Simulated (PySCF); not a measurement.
# C₄H₇N₃OSi: what the fields show

```yaml
atoms:
  - { symbol: C, position_ang: [-3.0510, 0.0198, 0.6847] }
  - { symbol: C, position_ang: [-1.9888, 0.4603, -0.2816] }
  - { symbol: O, position_ang: [-2.2156, 1.0283, -1.3267] }
  - { symbol: C, position_ang: [-0.6194, 0.1347, 0.1359] }
  - { symbol: C, position_ang: [0.5705, 0.3080, -0.5482] }
  - { symbol: N, position_ang: [1.5324, -0.1482, 0.2768] }
  - { symbol: Si, position_ang: [3.2834, -0.2802, 0.0684] }
  - { symbol: N, position_ang: [0.9484, -0.5771, 1.4159] }
  - { symbol: N, position_ang: [-0.3021, -0.4168, 1.3396] }
  - { symbol: H, position_ang: [-3.0862, -1.0682, 0.6899] }
  - { symbol: H, position_ang: [-4.0182, 0.4158, 0.3890] }
  - { symbol: H, position_ang: [-2.7907, 0.3407, 1.6897] }
  - { symbol: H, position_ang: [0.7776, 0.7047, -1.5185] }
  - { symbol: H, position_ang: [3.4885, -1.2639, -0.9938] }
  - { symbol: H, position_ang: [3.7262, 1.0499, -0.3452] }
  - { symbol: H, position_ang: [3.7375, -0.6990, 1.3826] }
```

Geometry: GFN2-xTB.

All numbers below come from PySCF, B3LYP/def2-SVPD, SCF density, gas phase.

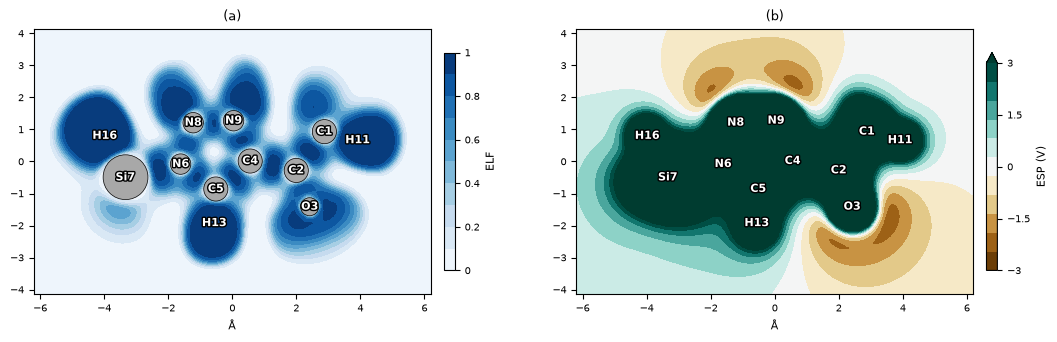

Figure 1. (a) ELF; (b) molecular electrostatic potential on the plane of atoms C2, C4 and N9. Grey discs cover the atomic cores in the ELF map.

What does the map show?

The plane passes through C, O, N, Si and H nuclei.
C–O (1.21 Å): the ELF peaks at about 0.90 between the atoms: a short, multiple covalent bond.
N–N (1.26 Å): the ELF peaks at about 0.90 between the atoms, as expected for a covalent bond.
C–N (1.35 Å): the ELF peaks at about 0.90 between the atoms; a covalent bond.
C–C (1.38 Å): the ELF peaks at about 0.95 between the atoms (localised, covalent bonding).
Si–N (1.77 Å): the ELF peaks at about 0.95 between the atoms; a shared but strongly polarised pair.
The ELF also peaks beside O3, N8 and N9, away from the bonds: lone-pair regions.
In this plane, outside the dense part of the molecule, the potential is most negative (−2.2 V) near O3.

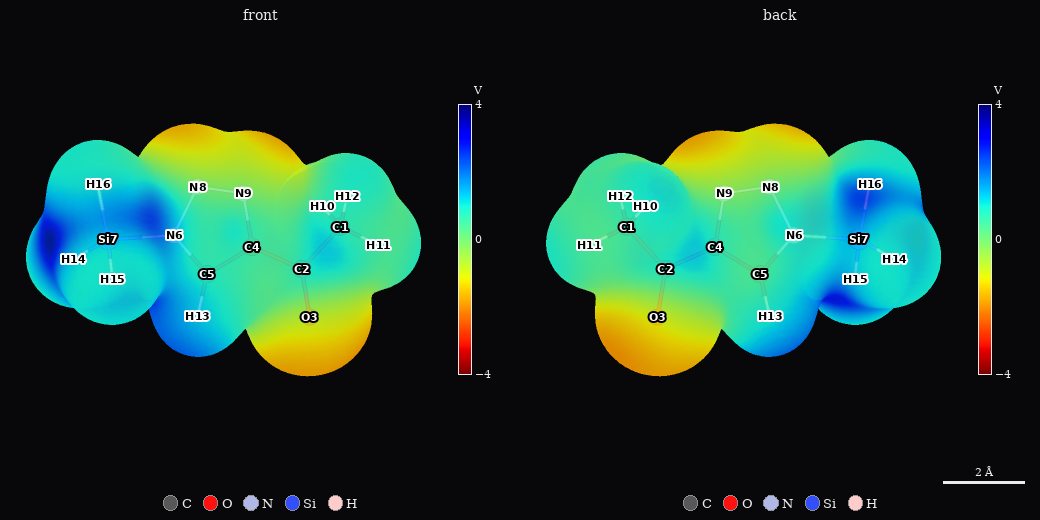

Figure 2. The molecular electrostatic potential painted on the density surface at 0.004 e/bohr³, seen from the front and from behind; the colour scale runs from red (negative) to blue (positive).

Describe the electrostatic potential map.

The most negative region (about −2.0 V) lies over O3, the most positive (about +3.3 V) over Si7. O3 is a likely acceptor of a hydrogen bond.

What dipole moment does the calculation give?

Its dipole moment is 3.80 D.

Time and hardware: the TDDFT B3LYP/def2-SVPD run behind this (16 atoms in its input) took 2.7 min of wall time on one thread (processor not recorded).
